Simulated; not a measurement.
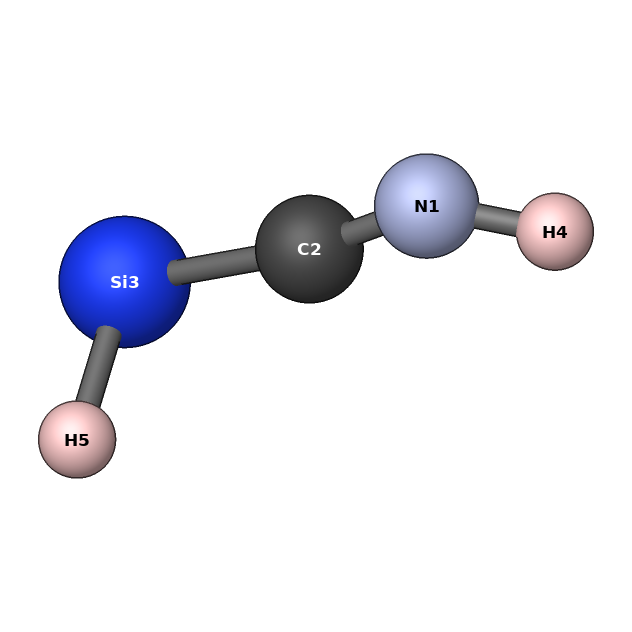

The questions are on Mulliken charges. The species is neutral and a spin doublet. The computed structure is the end point of a PBE0-D4/def2-TZVP optimisation. No frequency run is at hand to confirm it as a minimum. Level of theory: UKS PBE0-D4/def2-TZVP.

> Which atom carries the highest charge (most positive or least negative)?

H4 (0.29 e).

> And the lowest?

N1 (−0.23 e).

Give the Mulliken charges atom by atom.

```tsv
atom	value (e)
N1	−0.23
C2	0.03
Si3	−0.07
H4	0.29
H5	−0.01
```

Mulliken values depend strongly on the basis set and can even reverse the polarity of a bond.

Cost: the PBE0-D4/def2-TZVP run behind this (5 atoms in its input) took 19 s of wall time on 2 threads of AMD EPYC 7B13. The host was shared, so the time is rough. The program was a development build.
